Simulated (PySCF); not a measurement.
**CHO2 (charge −1): single-point calculation**

- system: CHO2 (formate(1-)), charge −1, SMILES O=C[O-]
- method: CAM-B3LYP/cc-pVTZ, RKS (PySCF 2.14.0)

A bond length was changed on purpose from its optimised value.

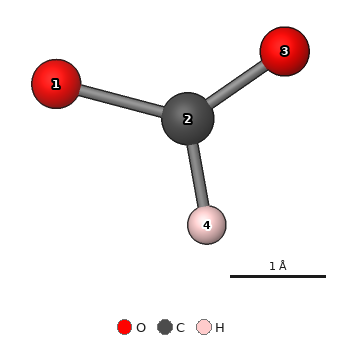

*The structure as given in the input (ball-and-stick view, seen on its broad side; atoms are numbered from 1 in the order of the input).*

Bond lengths as drawn: C–H 1.14 Å and C–O 1.25 to 1.43 Å.

The input (calc.py)
```python
from pyscf import gto, dft

mol = gto.M(
    atom='geometry.xyz',
    basis='cc-pvtz',
    max_memory=1860,
    verbose=3,
    charge=-1,
)

calc0 = dft.RKS(mol, xc='cam-b3lyp')
calc0.conv_tol = 1e-10
calc0.grids.level = 5
calc0.kernel()
if not calc0.converged:
    calc0 = calc0.newton().run(calc0.mo_coeff, calc0.mo_occ)

etot = calc0.e_tot
print('E(%s) = %.9f' % ('CAM-B3LYP', etot))
```

File geometry.xyz
```
4
CHO2
O     -1.360117     0.027465     0.479906
C     -0.008510    -0.020630     0.007780
O      0.790720    -0.973690    -0.058790
H      0.401570     0.973130    -0.367300
```

Run on 1 thread of AMD EPYC (Zen 5), 32 GiB of memory available, shared host.

Launch command:
```bash
OMP_NUM_THREADS=1 python calc.py
```

What the program printed
```
converged SCF energy = -189.174297528856
E(CAM-B3LYP) = -189.174297529
```

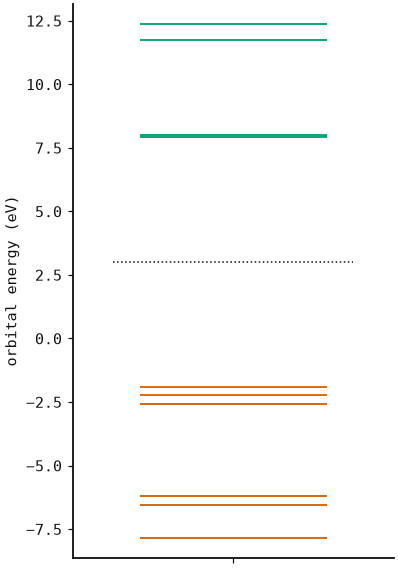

*Orbital energies near the frontier; the dotted line parts filled from empty levels, and levels within 0.02 eV of each other stand side by side.*

Highest filled −1.92 eV, lowest empty 7.92 eV, 9.84 eV apart.

Key numbers

| quantity | value |
| --- | --- |
| outcome | converged |
| total energy | −189.174298 hartree |
| basis functions | 104 |
| HOMO | −1.92 eV |
| LUMO | 7.92 eV |
| wall time | 9.6 s |
| peak memory | 0.52 GiB |

Remarks

Further notes kept with the run: dipole of an ion depends on the origin.
